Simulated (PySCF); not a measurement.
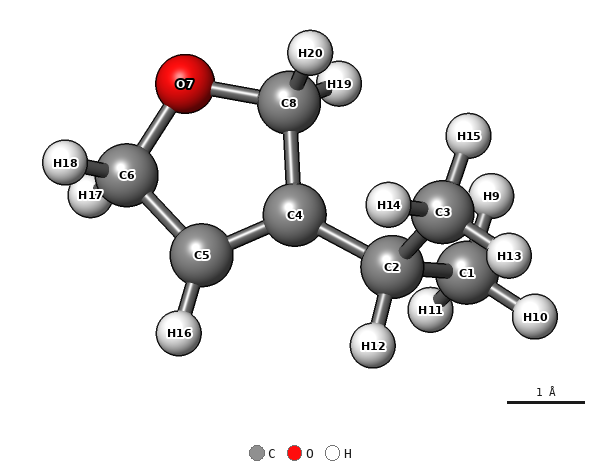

**Figure 1.** The structure as given in the input (ball-and-stick view, seen at a tilt; atoms are numbered from 1 in the order of the input).

## Run report: C₇H₁₂O, NMR shielding calculation

C₇H₁₂O, SMILES CC(C)C1=CCOC1, computed with GIAO PBE0/cc-pVDZ NMR shielding, non-relativistic, IEF-PCM water (PySCF 2.14.0).

The geometry comes from this level: GFN2-xTB. It belongs to a series of runs on one base structure; here: solvent water; PBE0/cc-pVDZ; conv 1e-06. Figures and captions count atoms from 1; the log counts them from 0 in places.

**Input file**
```
{"job": {"kind": "nmr", "xc": "PBE0", "basis": "cc-pVDZ", "solvent": "water", "pop": true, "scf": {"conv": 1e-06}}, "charge": 0, "multiplicity": 1}
C     -1.590322    -1.320242    -0.533707
C     -1.127839     0.125685    -0.333334
C     -1.817409     0.743851     0.884477
C      0.361908     0.183757    -0.200635
C      1.241545     0.705610    -1.043127
C      2.630876     0.526539    -0.519559
O      2.483015    -0.172104     0.707607
C      1.106815    -0.394542     0.972472
H     -1.379409    -1.914769     0.351602
H     -2.661616    -1.348039    -0.718078
H     -1.079722    -1.767219    -1.383263
H     -1.402614     0.703771    -1.222834
H     -2.891966     0.786004     0.722219
H     -1.454568     1.754503     1.057083
H     -1.628714     0.148244     1.774499
H      1.045799     1.196365    -1.978146
H      3.259944    -0.062737    -1.201852
H      3.132600     1.488658    -0.338738
H      0.932165    -1.472979     1.085365
H      0.834363     0.100321     1.914913
```

The first line tells a small driver script what to run in PySCF; the rest is the geometry in Å.

Machine: 1 CPU thread, shared host.

Command:
```bash
OMP_NUM_THREADS=1 python <driver script> task.json out
```

**Log**
```
final grid: 154128 points
cycle   1  E = -348.6979793960  dE =  1.089e+00  |g| = 5.860e-01  |ddm| = 8.044e+00
cycle   2  E = -348.6652383194  dE =  3.274e-02  |g| = 7.362e-01  |ddm| = 1.955e+00
cycle   3  E = -348.7715489497  dE = -1.063e-01  |g| = 7.752e-02  |ddm| = 1.000e+00
cycle   4  E = -348.7726362262  dE = -1.087e-03  |g| = 2.841e-02  |ddm| = 1.551e-01
cycle   5  E = -348.7728311520  dE = -1.949e-04  |g| = 3.678e-03  |ddm| = 5.259e-02
cycle   6  E = -348.7728340529  dE = -2.901e-06  |g| = 8.785e-04  |ddm| = 7.160e-03
cycle   7  E = -348.7728342368  dE = -1.839e-07  |g| = 2.083e-04  |ddm| = 1.804e-03
converged SCF energy = -348.7728342368

GIAO shielding tensors (ppm)
atom      isotropic    diamagn.    paramagn.     s11        s22        s33       span
  0 C      175.449     247.044     -71.596    158.468    169.717    198.161     39.692
  1 C      164.713     246.229     -81.517    154.210    166.810    173.118     18.908
  2 C      176.532     247.159     -70.627    163.335    169.085    197.175     33.840
  3 C       49.658     254.073    -204.415    -54.478     64.831    138.620    193.098
  4 C       79.562     256.212    -176.650     -5.173     99.409    144.451    149.624
  5 C      122.370     249.459    -127.088     80.534    116.407    170.169     89.635
  6 O      320.890     396.930     -76.040    236.544    326.733    399.393    162.849
  7 C      125.237     252.541    -127.305     84.750    115.473    175.487     90.737
  8 H       30.676      32.046      -1.370     27.055     29.833     35.139      8.083
  9 H       30.561      29.458       1.103     26.649     28.119     36.915     10.267
 10 H       30.716      31.335      -0.618     26.602     28.785     36.762     10.160
 11 H       28.836      33.096      -4.260     25.595     27.630     33.283      7.688
 12 H       30.581      29.369       1.213     26.617     28.153     36.973     10.356
 13 H       30.678      31.257      -0.580     26.629     28.564     36.841     10.212
 14 H       30.814      32.049      -1.235     27.272     29.896     35.274      8.003
 15 H       26.050      34.191      -8.141     24.123     25.104     28.922      4.799
 16 H       26.821      28.692      -1.871     22.736     25.509     32.218      9.482
 17 H       26.800      28.580      -1.780     22.671     25.526     32.204      9.532
 18 H       26.700      32.527      -5.827     21.701     27.549     30.849      9.147
 19 H       26.752      32.372      -5.619     21.546     27.639     31.072      9.526
```

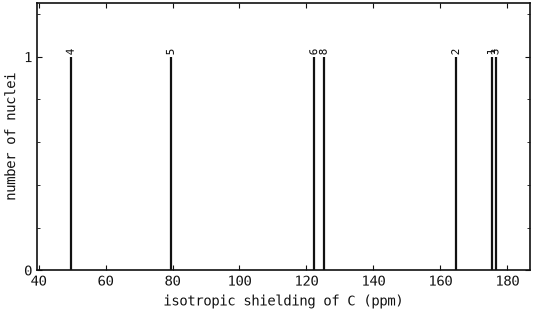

**Figure 2.** Isotropic shieldings of the carbon nuclei in this fixed geometry, labelled by atom number; shielding grows to the right, so chemical shift grows to the left. The least shielded is C4 (49.7 ppm), the most shielded C3 (176.5 ppm).

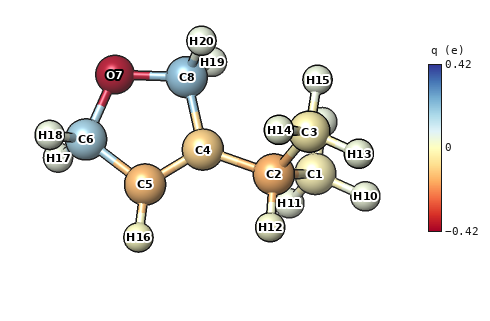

**Figure 3.** Mulliken charges, as the colour of each atom (ball-and-stick view, seen at a tilt; atoms are numbered from 1 in the order of the input; Mulliken charges depend strongly on the basis). By element: C −0.17 to +0.22, O −0.40 and H 0.00 to +0.05 e.

**Summary**

| quantity | value |
| --- | --- |
| outcome | converged |
| total energy | −348.772834 hartree |
| HOMO | −6.40 eV |
| LUMO | 0.86 eV |
| dipole moment | 2.34 D |
| isotropic shielding, C | 49.7 to 176.5 ppm |
| isotropic shielding, O | 320.9 ppm |
| isotropic shielding, H | 26.0 to 30.8 ppm |
| wall time | 27 s |
| peak memory | 0.94 GiB |

**Notes**

Settings chosen away from the usual ones: solvent water; PBE0/cc-pVDZ; conv 1e-06.

Hardware: one thread of Arm Neoverse V1. The machine was shared with other jobs.
